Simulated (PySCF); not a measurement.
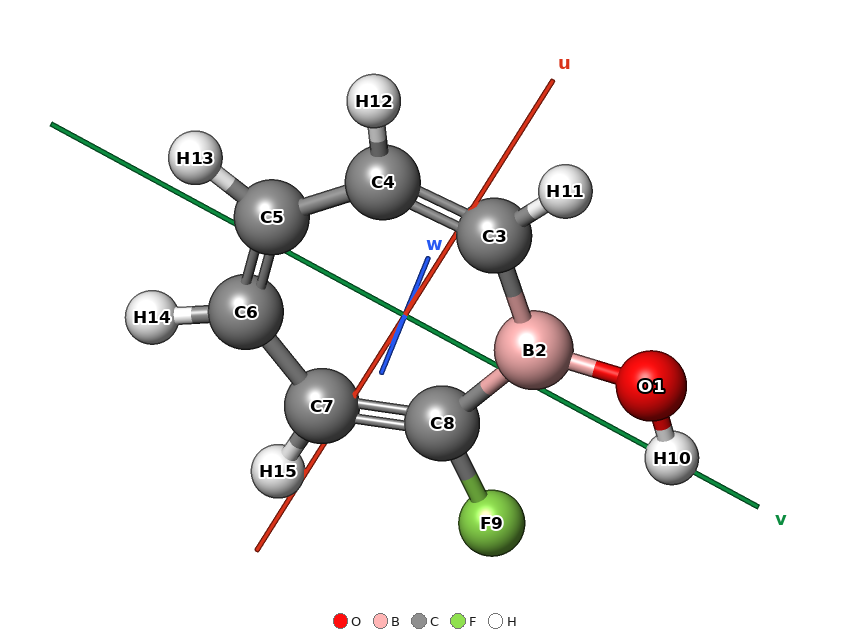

The lines u, v and w are the principal axes of the static dipole polarisability. The geometry was computed by an optimisation with GFN2-xTB. No frequency run is at hand to confirm it as a minimum. Level of theory: B3LYP/def2-SVPD (PySCF 2.14.0).

### Along which axis is the molecule most polarisable, and along which least?

Most along v (in the molecular plane, nearly parallel to the C3–C4 bond), least along w (normal to the molecular plane).

### Give the three principal values.

u 105.6, v 117.5, w 52.1 bohr³; mean 91.7, anisotropy 60.4 bohr³.

The geometry is semi-empirical. Around B such bond lengths and angles can be off by a tenth of an ångström or more and by several degrees, and values that hang on the shape move with them.

Cost: the TDDFT B3LYP/def2-SVPD run behind this (15 atoms in its input) took 51 s (wall time) on one thread of Arm Neoverse V1, with a peak memory of 0.88 GiB. The host was shared, so the time is rough.
